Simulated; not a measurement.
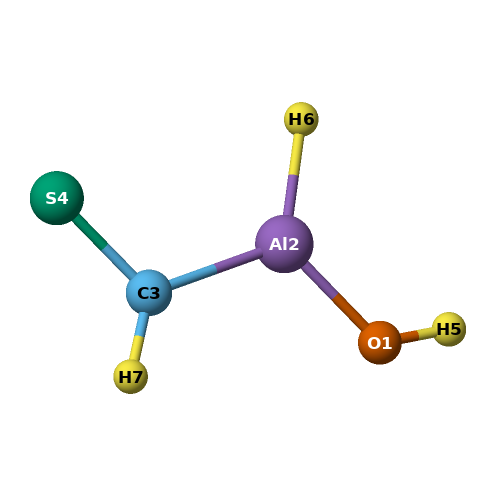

Atoms carry their numbers in the input. The computed structure is the end point of a PBE0-D4/def2-TZVP optimisation. No frequency run is at hand to confirm it as a minimum.

How are the neighbours of atom 1 arranged?

O1 has 2 neighbours (Al2 at 1.69, H5 at 0.96 Å); the arrangement is bent.

Describe the coordination of atom 2.

Al2 has 3 neighbours (O1 at 1.69, C3 at 1.96, H6 at 1.58 Å); the arrangement is trigonal planar.

How are the neighbours of atom 3 arranged?

C3 has 3 neighbours (Al2 at 1.96, S4 at 1.62, H7 at 1.09 Å); the arrangement is trigonal planar.

What is the dihedral angle O1–Al2–C3–S4?

178° in size, that is anti.

Time and hardware: the PBE0-D4/def2-TZVP relaxation behind this (7 atoms in its input) took 60 s of wall time on 2 threads of Arm Neoverse V1. The host was shared with other jobs. The program was a development build.
